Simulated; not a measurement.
# 1T-BiSBr 5 layers: how its atoms lie

1T-BiSBr 5 layers; a = 4.053 Å in the plane. The picture shows the structure after relaxing cell and atoms with PBE with D3(BJ) dispersion.

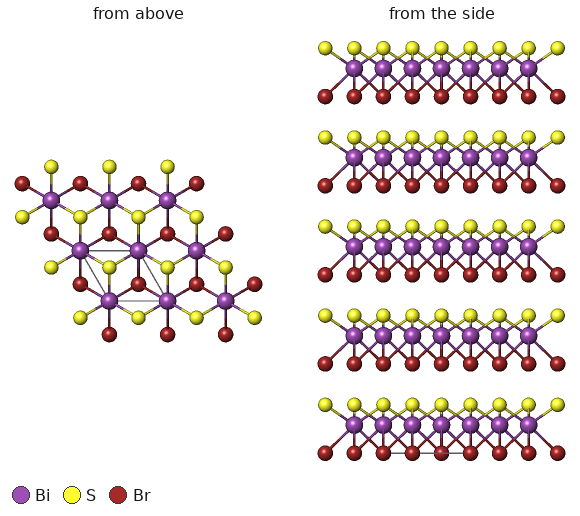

Five layers lie on one another. The gap between them, from the highest nuclei of one to the lowest of the next, measures 2.84 or 2.85 Å, and no bonds cross it. The closest atoms on its two sides are 3.69 Å apart. Each Bi has three S and three Br neighbours, 2.73–3.06 Å away, at the corners of a distorted octahedron. Seen from above, the upper and lower neighbours of Bi show at different places, turned by about 60°, which tells the octahedron from a prism.

Measured cost: 8.8 min on 4 threads of AMD EPYC 7R13 (Zen 3), shared host (cell relaxation, PBE-D3(BJ), BiSBr, 15 atoms, k-mesh 12×12×1, cutoff 420 eV).
